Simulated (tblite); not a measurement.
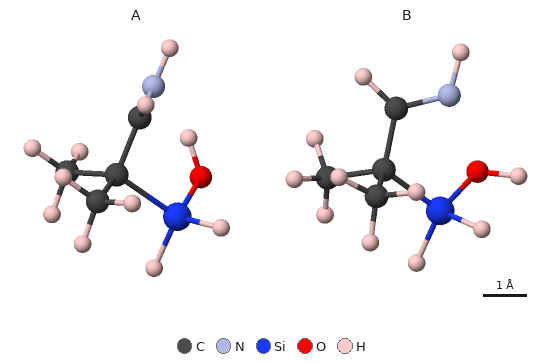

Two geometries of C$_{4}$H$_{11}$NOSi, drawn at one scale. One is the start of a relaxation, the other its converged end. Style: ball-and-stick. Shown at a tilt.

The calculation used GFN2-xTB geometry optimisation, gas phase in tblite. 

Which of the two is the end point?

Answer. Structure A is the relaxed one. Over 189 geometry steps the energy falls by 1.006 eV. The largest move after the best rigid fit is that of an H atom, 1.90 Å. Largest moves by element: H 1.90 Å, N 1.03 Å, C 0.47 Å, Si 0.28 Å, O 0.21 Å. Near-neighbour distances that change, for instance: O–Si 1.716 → 1.612 Å, C–Si 1.851 → 1.941 Å, C–H 1.135 → 1.091 Å, H–N 1.057 → 1.017 Å. Among the angles between lasting bonds that change: C–C–Si 114.0° → 105.0°, H–Si–H 105.6° → 112.8°, C–Si–O 112.7° → 106.0°. Among other motions, groups turn about O–Si by about 120°, C–C by about 100°, C–C by about 35°. The run took 1.3 s on 1 thread of Arm Neoverse V1, on a shared host.
